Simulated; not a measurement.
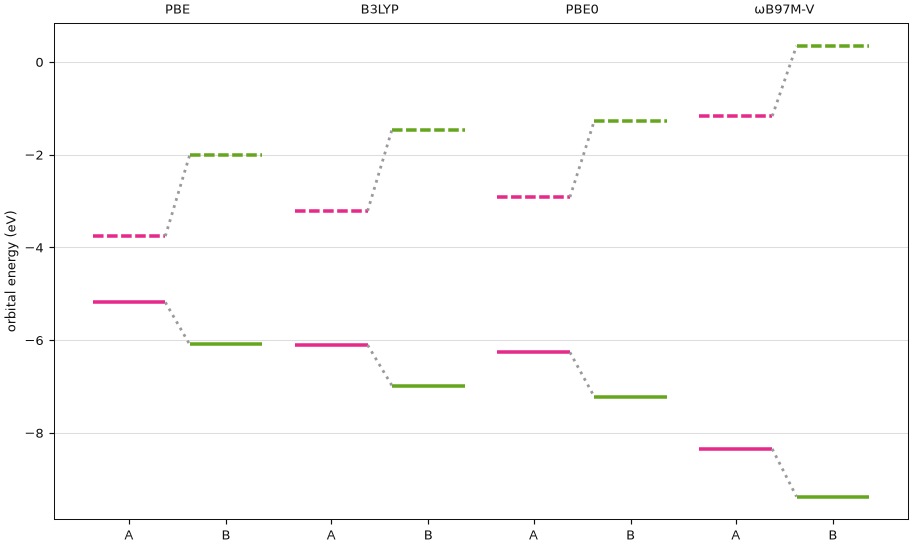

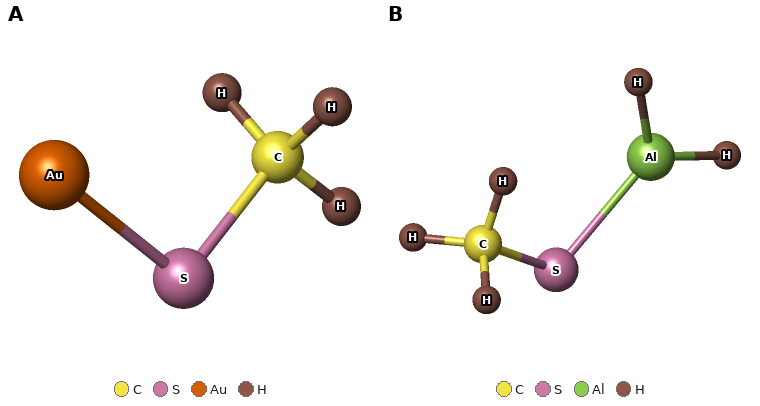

One change: A, CH₃AuS (SMILES C[S][Au]), becomes B, CH₅AlS (SMILES C[S][AlH2]). Au on S is replaced by AlH₂. HOMO (solid) and LUMO (dashed) computed in def2-TZVPP at PBE0-D4/def2-TZVP geometries, both minima by their frequencies, gas phase. Empty levels above zero depend strongly on the basis.

Q: What does the change do to HOMO and LUMO?

A: PBE: the HOMO falls by 0.91 eV, the LUMO rises by 1.74 eV, and the separation goes from 1.43 to 4.08 eV. B3LYP: the HOMO falls by 0.87 eV, the LUMO rises by 1.75 eV, and the separation goes from 2.89 to 5.51 eV. PBE0: the HOMO falls by 0.96 eV, the LUMO rises by 1.64 eV, and the separation goes from 3.35 to 5.94 eV. ωB97M-V: the HOMO falls by 1.03 eV, the LUMO rises by 1.51 eV, and the separation goes from 7.18 to 9.72 eV.

Q: Do the functionals agree on the effect?

A: They agree on the direction for both levels; the HOMO shift lies between −1.03 and −0.87 eV and the LUMO shift between 1.51 and 1.75 eV, while the separations themselves differ by up to 5.7 eV between functionals.

Known limits of this run: core potentials past krypton; spin-orbit coupling is left out, and with Au it can shift these values.
